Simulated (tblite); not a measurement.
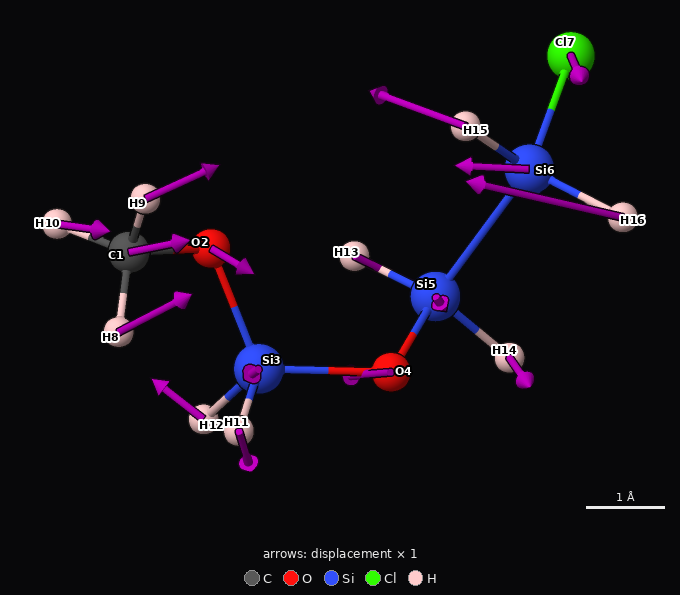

This is a relaxation of CH9ClO2Si3. The starting structure is drawn; purple arrows show the displacements, at their true length. The two geometries are superimposed by the best rigid fit.

The picture is a ball-and-stick view, seen at a tilt.

The calculation used tblite 0.8.0, GFN2-xTB geometry optimisation, gas phase. 

Atoms of which element are displaced furthest, and by how much?

Answer. Hydrogen: up to 2.35 Å, against 1.31 Å for oxygen.

What happened in the run?

Answer. H16 moves most after the best rigid fit: 2.35 Å. Largest moves by element: H 2.35 Å, O 1.31 Å, Cl 1.07 Å, Si 1.00 Å, C 0.89 Å. Near-neighbour distances that change, for instance: Si3–O4 1.714 → 1.609 Å, O4–Si5 1.714 → 1.631 Å, O2–Si3 1.697 → 1.624 Å, Si5–Si6 2.247 → 2.306 Å. Among the angles between lasting bonds that change: Si3–O4–Si5 113.5° → 144.7°, C1–O2–Si3 111.2° → 127.9°, O4–Si5–H13 114.6° → 103.1°. Among other motions, groups turn about O4–Si5 by about 115°, C1–O2 by about 60°, Si3–O4 by about 60°. After 234 geometry steps the energy has fallen by 26.8 kcal/mol.

Timing: the GFN2-xTB geometry optimisation behind this (16 atoms in its input) needed 4 s (wall time) on one thread of Intel Xeon Platinum 8259CL, with a peak memory of 0.18 GiB. The host was shared with other jobs.
